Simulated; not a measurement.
# Single-point calculation, with input and output: PaCl$_{2}$

PaCl$_{2}$ (Cm, 3 atoms in the cell), computed with DFT PBEsol, scalar-relativistic, plane waves, PAW, spin-polarised.

The structure was built on a prototype by a generator; it need not be a known phase. It belongs to a series of runs on one base structure; here: atom 2 (Cl) moved 0.05 A along y. Figures and captions count atoms from 1; the log counts them from 0 in places.

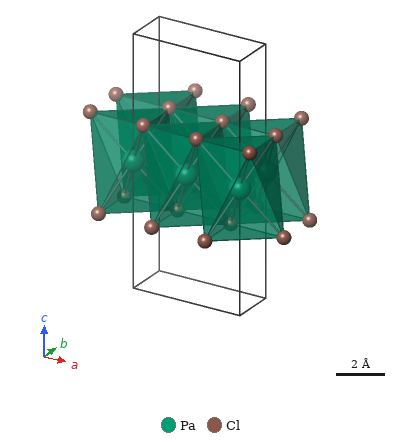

Fig. 1: The input geometry (polyhedral view of the 2 × 1 repeat of the cell, with the vacuum cut short, seen slightly off an axis; polyhedra are completed across the faces of the cell).

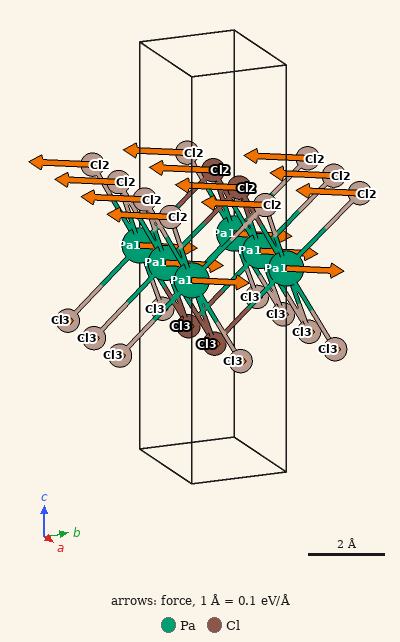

Fig. 2: Forces on the atoms as orange arrows (ball-and-stick view of the 2 × 1 repeat of the cell, with the vacuum cut short, seen slightly off an axis; neighbours outside the cell are drawn fainter; atoms are numbered from 1 in the order of the input). The largest act on Cl2 (0.18 eV/Å); Pa1 (0.16 eV/Å). The geometry is not a stationary point of this energy.

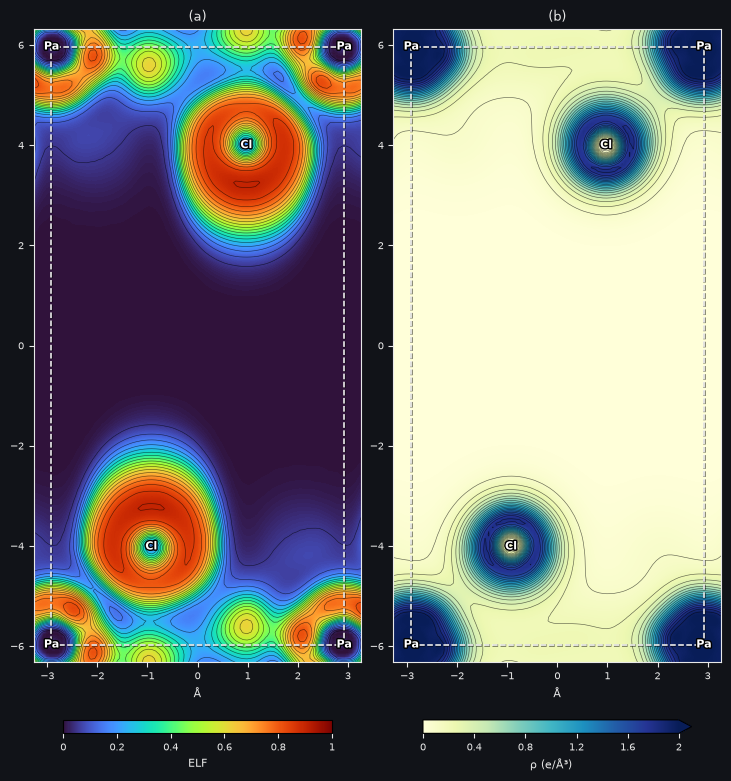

Fig. 3: (a) electron localisation function; (b) valence pseudo-density on the (010) plane of the conventional cell. The section cuts through Pa and Cl sites. Pa–Cl (2.76 Å): ρ is about 0.36 e/Å³ halfway; the ELF peaks at about 0.85 in the valence shell of Cl, 0.8 Å from its nucleus, and drops to about 0.20 between the two atoms; no shared pair; the contact is polar. Pa–Cl (2.80 Å): ρ is about 0.33 e/Å³ halfway; the ELF peaks at about 0.85 in the valence shell of Cl, 0.8 Å from its nucleus, and drops to about 0.20 between the two atoms (a polar contact without a shared pair, in a metal). The density dies away to nearly zero in the voids. The ELF has a maximum of about 0.60 in the space between the atoms. The strong features right at Pa lie inside the PAW spheres (semicore, d or f shells) and say nothing about bonding. In a PAW calculation such maps are meaningful between the atoms, not at the nuclei.

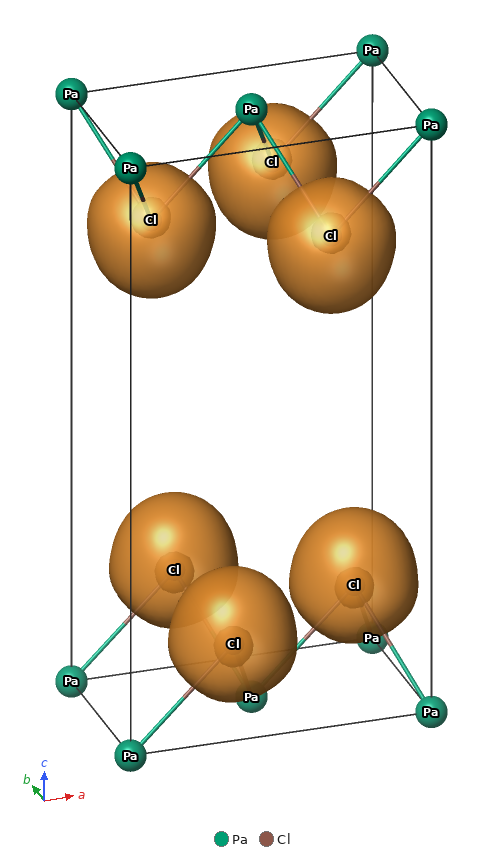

Fig. 4: Isosurface of the ELF at 0.65 (orange), seen at an oblique angle. Core shells and regions of very low density are left out. Sticks mark near contacts. The outline is the cell set on symmetry axes. Along the contacts the grid gives the following. Pa–Cl (2.75 Å): the ELF peaks at about 0.85 in the valence shell of Cl, 0.8 Å from its nucleus, and drops to about 0.20 between the two atoms; a polar contact without a shared pair, in a metal. Pa–Cl (2.80 Å): the ELF peaks at about 0.85 in the valence shell of Cl, 0.8 Å from its nucleus, and drops to about 0.20 between the two atoms (a polar contact without a shared pair, in a metal).

These pictures come from the run below.

The input
```yaml
crystal:
  lattice:
    - [3.3725062131, 0.0, 0.0]
    - [-1.6862531065, 2.920676055, 0.0]
    - [0.0, 0.0, 11.9372042825]
  atoms:
    - { symbol: Pa, position: [0.0, 0.0, 0.0], spin: 0.05 }
    - { symbol: Cl, position: [0.3418929954, 0.6837859908, 0.1643871273] }
    - { symbol: Cl, position: [0.6666666667, 0.3333333333, 0.8356128727] }
basis:
  ecutwfc: 420
  ecutrho_ratio: 4
kpoints:
  mp_grid: { grid: [10, 10, 4] }
hamiltonian:
  xc: pbesol
scf:
  occupations: { method: gaussian, width: 0.05 }
  lower_state_search: "off"
output:
  forces: true
  stress: true
  eigenvalues: true
  populations: true
  write_density: true
  write_potential: true
  elf: true
  volumetric_format: npy
magnetization:
  spin_polarized: true
checkpoint:
  read: start.run
  write: ck
  compress: false
  write_wavefunctions: false
  write_every: 100000
```

Launched with:
```bash
dft run input.yaml --threads 4 --pin off --max-ram 4096MiB --backend cpu --events-out ev --progress --plain --runs-dir out
```

What the program printed
```
Warning: checkpoint.read: the run can stay near the saved state's solution: 1 site(s) moved relative to the saved geometry (max |Δs| = 1.712e-2 fractional); the SCF starts from the saved state under `checkpoint.density_extrapolation: transplant`, in force with no word given. A run without `checkpoint.read` takes nothing of the state. A lower free energy from it at the same positions (and U, V and field ramp, if any) shows a solution that this start missed, and an equal or higher one rules none out (checkpoint.read, Limitations, in the input reference)
Pa: projections on atomic orbitals take those of the free atom [Xe 4f14 5d10] 5f2 6s2 6p6 6d1 7s2, of charge +0.00 (hamiltonian.pseudopotentials.projection_atoms); the dataset's partial waves leave at most 6.5e-5 of an orbital's norm unspanned inside its sphere
band count auto-derived: 23 (N_el = 27.0; filled up to band 14; 18 by the electrons, moments and atoms)
Engine: dft, aarch64-unknown-linux-gnu
Pseudopotentials: kind: paw
Pseudopotential: Pa, paw, valence charge 13, recommended cutoff 420 eV (normal), Pa.paw
Pseudopotential: Cl, paw, valence charge 7, recommended cutoff 420 eV (normal), Cl.paw
Functional definition: PBEsol
  exchange = pbesol_x
  correlation = pbesol_c
scf.n_extra_bands: the run solves 32 bands and not the automatic 23, as the state that it takes up was solved on those
Crystal: 3 atoms, lattice volume = 117.581 Å³
Basis set: ecut = 420 eV, 2295 PW (Γ), exchange–correlation on 48×48×160 points (8 copies of the dense FFT grid, shifted against one another)
Bands: 32, of which v1, the nominal top of the filled ones, is band 14 counted from 1 (13 counted from 0)
Symmetry: 2 space group operations
Space group: Cm (ITA 8), of the structure as read, at distance tolerance 4.9e-5 Å
Magnetic group: BNS 8.32 (UNI 39), of the structure as read, at distance tolerance 4.9e-5 Å
k-points: 117 of 400 (time reversal used)
Non-local potential: Pa, projectors of the file, l = 0: 3, l = 1: 2, l = 2: 2, l = 3: 3
Non-local potential: Cl, projectors of the file, l = 0: 2, l = 1: 2, l = 2: 2
PAW form: soft (Blöchl's): semilocal exchange-correlation on the pseudo side does not see the compensation charge
PAW frozen core: Pa, regenerated for the run's functional, and the local potential with it (the file was generated under x = pbe(κ = 0.804, μ = 0.2195149727645171), c = pbe(β = 0.06672455060314922))
PAW frozen core: Cl, regenerated for the run's functional, and the local potential with it (the file was generated under x = pbe(κ = 0.804, μ = 0.2195149727645171), c = pbe(β = 0.06672455060314922))
PAW one-centre angular grid: Pa, 590 points (default); XC on 64 Gauss nodes
PAW one-centre angular grid: Cl, 110 points (default); XC on 64 Gauss nodes
Initial density: read from a saved state, or passed on in memory by an earlier SCF of this step, an earlier step, the calling program or the single point that the run made first, carried with its atoms to this geometry
Starting moments: Σ|m| = 0.05 μB on 1 of 3 sites; this step starts from the density that it was given
Initial wavefunctions: pseudopotential atomic-orbital guess
Functional: x = pbesol(κ = 0.804, μ = 0.12345679012345678), c = pbesol(β = 0.046)
iter 1 solved again at ethr=6.20e-6 eV; its pass at ethr=3.10e-3 eV (dr2=1.67e-3 eV) is discarded
SCF iter   1: F=—  HF=-15593.333560 eV  |F-HF|=—  |Δ(HF+E_count)|=         —  Δρ=5.71e-4 (↑5.71e-4 ↓5.71e-4)  dr2=1.58e-3  dr2_m=5.39e-12  M=0.000 μB ∫|m|=0.000 μB  β_m=0.30  ethr=6.20e-6  ⟨swp⟩=3.2  Hψ=61076  notcnv=0
preconditioner: auto → LDOS  [metal: Δε(μ)=0.047 eV  Ē_g=14.633 eV  σ=0.050 eV  W_gap=0.42  n_scr=8 (ndim 8)  ℏωp=17.1 eV  f_vac=0.422  D(μ)=3.51/eV (n_scr^D=26)]
spin=Collinear: LDOS preconditioning applied to the charge; magnetization (m = ρ↑ − ρ↓) channel mixes plain (no charge-response kernel on spin).
SCF iter   2: F=—  HF=-15593.333230 eV  |F-HF|=—  |Δ(HF+E_count)|=   3.29e-4  Δρ=3.77e-4 (↑3.77e-4 ↓3.77e-4)  dr2=5.65e-4  dr2_m=3.76e-12  M=0.000 μB ∫|m|=0.000 μB  β_m=0.50  ethr=5.84e-6  ⟨swp⟩=1.0  Hψ=7488  notcnv=0
SCF iter   3: F=—  HF=-15593.333112 eV  |F-HF|=—  |Δ(HF+E_count)|=   1.19e-4  Δρ=1.08e-4 (↑1.08e-4 ↓1.08e-4)  dr2=2.86e-5  dr2_m=3.11e-12  M=0.000 μB ∫|m|=0.000 μB  β_m=0.62  ethr=2.09e-6  ⟨swp⟩=2.1  Hψ=9190  notcnv=0
SCF iter   4: F=—  HF=-15593.333118 eV  |F-HF|=—  |Δ(HF+E_count)|=   6.88e-6  Δρ=1.96e-5 (↑1.96e-5 ↓1.96e-5)  dr2=1.47e-6  dr2_m=3.23e-12  M=0.000 μB ∫|m|=0.000 μB  β_m=0.63  ethr=1.06e-7  ⟨swp⟩=2.4  Hψ=10212  notcnv=0
SCF iter   5: F=—  HF=-15593.333118 eV  |F-HF|=—  |Δ(HF+E_count)|=   3.01e-8  Δρ=9.34e-6 (↑9.32e-6 ↓9.34e-6)  dr2=4.33e-7  dr2_m=3.03e-12  M=0.000 μB ∫|m|=0.000 μB  β_m=0.61  ethr=5.43e-9  ⟨swp⟩=2.1  Hψ=9261  notcnv=0
SCF iter   6: F=-15593.333119 eV  HF=-15593.333119 eV  |F-HF|=1.70e-7  |Δ(HF+E_count)|=   3.05e-8  Δρ=4.15e-6 (↑4.15e-6 ↓4.15e-6)  dr2=5.86e-8  dr2_m=2.97e-12  M=0.000 μB ∫|m|=0.000 μB  ethr=3.70e-10  ⟨swp⟩=10.9  Hψ=51154  notcnv=0
WARN: the starting moments were not kept: the SCF closed with an absolute magnetisation of 3.6e-4 μB, where they sum to 0.05 μB in size (1 site). That is at most 0.1 of that sum. Measured as dr2_m measures the in/out step, that magnetisation stands 4.1e-8 eV from none, at or under the dr2_threshold of 1.0e-7 eV: it is no larger than a step whose dr2_m would equal this threshold. The system may hold no moment; this SCF shows only that its start led to no more than that. This SCF took its magnetisation from a saved state (the deck's checkpoint.read, a session's seed or a resume), or from the single point or search that the run made first, and not from the starting moments. Where the run's atoms have moved since that state, how it is taken is a key of its own (checkpoint.density_extrapolation: follow_atoms, where typed, takes the whole of its magnetisation to them with its atoms, but for some exceptions; the density_extrapolation keyword of a session's seed is the same key). To be rid of a resumed run's state, run its deck in a fresh run directory. To be rid of the state of a single point that the run made first, give starting moments in the input or, where a deck that gives them still makes one, type scf.lower_state_search: off. To try another start, run it without that state.
SCF 1 converged in 6 iterations: F = -15593.333119 eV  dr2 = 5.86e-8
  greatest PAW one-centre occupation: 0.984 electrons in one spin orbital (limit 2), on the Pa atom at site 0 (counted from 0), in its partial waves of l = 0
WARN: The output density's exchange-correlation potential varies sharply where the density is thin. Do not read a vacuum level from v_tot or v_xc, or from such a field of the output density. On a cell that repeats whose density bears no net charge and no dipole along the vacuum's axis use v_es (v_loc + v_h of the components); under efield.dipole_correction with no amplitude use v_es + v_field, which holds any external_charges[].barrier, or the levels of the report's work_function block, which leave it out; under a non-zero efield.amplitude the vacuum is tilted and has no level; on a cell that repeats and bears such a dipole with no correction it is tilted too, and efield.dipole_correction with no amplitude gives each side of its ramp a level where efield: is served; in a cell that repeats whose density bears a net charge (total_charge, or a fill off its count) it is curved and has none; of a slab under crystal.periodic whose density bears no net charge use v_es, which has a level on each side, short of where the two are joined; of another it falls or rises all the way out and has none; of a slab beside external_charges read slab_vacuum_level instead, which it has where they leave it neutral. The grid or the basis barely resolves most such structure, and the values can differ between equally converged runs; as a rule a tighter scf.convergence.dr2_threshold does not remove it. Where the density itself ripples (under the LDA too) a higher basis.ecutwfc lessens it. The files hold the spikes' plane waves up to the density's cutoff. Files: v_tot_of_output_density and the like, and their columns of v_z.tsv (output.write_potential); v_xc_of_output_density and the like, and their columns of v_comp_z.tsv (output.write_potential_components). Measured: with its Gaussian average of σ = 0.25 Å subtracted twice, the exchange-correlation potential is over 0.1 eV at 3019 of the grid points where the equally averaged density (valence and model cores) is under 1e-3 e/Å³, and 0.954 eV at the most among them, at an averaged density of 1.5e-5 e/Å³. The input density's (outcome.potential() and, of a run that writes arrays, v_tot and v_xc) is over 0.1 eV, so measured, at 2756 points of its own thin density, 1.28 eV at the most. See output.write_potential in the manual, Limitations
SCF converged after 6 iterations
Magnetization: 0.0003 μB (13.5002 up, 13.4998 down)
Absolute magnetization: 0.0004 μB (∫|ρ↑−ρ↓|, with the PAW one-centre terms)
Spin contamination: 0.0000 ħ² per cell (⟨S²⟩ above its minimum at these occupations)
Per-site moments (μB) at R_I (Å): [(0.00025389207812715956, 1.133220961072202), (-4.0651917881871205e-6, 1.133220961072202), (-3.996970250263728e-6, 1.140320159200417)]
Free energy (F): -15593.333119 eV
Harris-Foulkes:  -15593.333119 eV  (|F-HF|=1.70e-7)
Internal energy: -15593.328729 eV  (E = F + TS)
E sigma→0 (E₀):  -15593.330924 eV
Entropy (-TS):   -0.004390 eV (-1.463 meV/atom)
Fermi energy:    4.542415 eV
--- Per-component energies (eV) ---
  E_band       = -203.664445
  E_kinetic    = 573.747213
  E_local      = -4903.131062  (includes V_loc(G=0)·N_el)
  E_nonlocal   = 248.697061
  E_hartree    = 2198.471256
  E_xc         = -447.514816
  E_vxc        = -423.562678  (∫ρ·V_xc dr)
  E_paw        = -13563.655095  (= ΣΔE_a)
  E_vpaw       = -96.348712  (= ΣTr[D̂ρ^β])
  E_aug_tail   = 0.000191  (compensation charges beyond the density's cutoff)
  E_ewald      = 299.741896
  E_core_change = 0.314627  (= ΣΔE_core)
  E_smearing   = -0.004390  (= −TS)
  E_closure    = -0.000000  (closes the sum)
  Σ components = -15593.333119   (vs F -15593.333119, Δ=0.00e0)
--- Forces (eV/Å), atoms counted from 1 ---
  atom   1  Pa     0.00000000     0.15876768    -0.01200160
  atom   2  Cl    -0.00000000    -0.17534244     0.01283418
  atom   3  Cl     0.00000000     0.01654760    -0.00088029
  max |Σ_I F_I| component: 4.77e-5 eV/Å
--- Stress (GPa, compression-positive) ---
        0.160190      -0.000000      -0.000000
       -0.000000      -0.139165      -0.513048
       -0.000000      -0.513055       0.036112
  P = ⅓ Tr σ = 0.0190 GPa (0.190 kbar)
--- Band table (eV; the first three rows and the last of 234) ---
  k-point 0 ↑: bands = ["-37.7433", "-15.7971", "-12.9920", "-12.9847", "-12.6387", "-10.8543", "-1.8217", "-0.4130", "0.5398", "0.5715", "0.8547", "0.8582", "3.4209", "4.1686", "5.1368", "5.3308", "5.3606", "5.8784", "5.9195", "6.4538", "6.5055", "6.5123", "7.7569", "8.8709", "9.0908", "9.1729", "9.6328", "11.1450", "13.4333", "14.6555", "14.6724", "15.8226"]
  k-point 1 ↑: bands = ["-37.7433", "-15.7971", "-12.9920", "-12.9847", "-12.6387", "-10.8543", "-1.8215", "-0.4134", "0.5398", "0.5715", "0.8547", "0.8582", "3.4226", "4.1683", "5.1344", "5.3308", "5.3606", "5.8784", "5.9195", "6.4538", "6.5055", "6.5123", "7.8202", "8.6369", "9.0762", "9.1729", "9.9611", "11.0111", "13.3547", "14.6555", "14.6724", "15.8031"]
  k-point 2 ↑: bands = ["-37.7433", "-15.7971", "-12.9920", "-12.9847", "-12.6387", "-10.8543", "-1.8213", "-0.4139", "0.5398", "0.5715", "0.8547", "0.8582", "3.4244", "4.1680", "5.1319", "5.3308", "5.3606", "5.8784", "5.9195", "6.4538", "6.5055", "6.5123", "7.9107", "8.4308", "9.0733", "9.1729", "10.3274", "10.7711", "13.2824", "14.6555", "14.6724", "15.7903"]
  k-point 116 ↓: bands = ["-37.5114", "-15.5392", "-14.5451", "-14.1850", "-11.6498", "-11.3130", "-1.9649", "-1.1729", "-1.0888", "-0.5560", "0.0475", "0.2748", "3.8089", "4.5381", "4.9989", "5.2242", "5.4989", "5.7552", "5.9741", "6.6122", "8.1090", "8.7930", "9.5317", "10.2234", "11.5017", "12.3170", "12.8470", "13.2528", "13.5133", "14.5696", "14.6786", "15.4107"]
--- Löwdin populations: 3 sites ---
  site symbol       q [e]    m [muB]
     0     Pa     13.0482     0.0004
     1     Cl      6.9181    -0.0000
     2     Cl      6.9184    -0.0000
  spilling = 0.004273 (of n_electrons = 27.000000)
```

File populations.tsv
```
# site	symbol	l	j	q_up	q_dn
# orbitals = lowdin
# n_electrons = 27.000000
# spilling = 0.004273
# projection_atom_Pa: [Xe 4f14 5d10] 5f2 6s2 6p6 6d1 7s2
0	Pa	0_6S	-	0.939208	0.939208
0	Pa	0_7S	-	0.235019	0.235012
0	Pa	1_6P	-	2.949310	2.949305
0	Pa	2_6D	-	1.576067	1.575999
0	Pa	3_5F	-	0.824660	0.824381
1	Cl	0_3S	-	0.894443	0.894443
1	Cl	1_3P	-	2.564607	2.564615
2	Cl	0_3S	-	0.894482	0.894482
2	Cl	1_3P	-	2.564695	2.564703
```

Summary

- outcome: converged
- space group (tolerance 0.01 Å): Cm (8)
- electrons treated: 27
- free energy: −15593.3331 eV
- Fermi energy: 4.542 eV
- gap on the k-point mesh: none (metallic)
- net moment of the cell: 0.00 μB
- integrated absolute moment: 0.00 μB
- pressure: 0.02 GPa
- largest force (length of the vector): 0.176 eV/Å
- hardware: 4 threads of an Arm (aarch64) CPU, shared host
- wall time: 19 s (CPU time 74 s)
- peak memory: 0.94 GiB

Notes

The program warns: some starting moments were not kept; the exchange-correlation potential is rough where the density is thin. Spin–orbit coupling is left out, which matters for Pa.
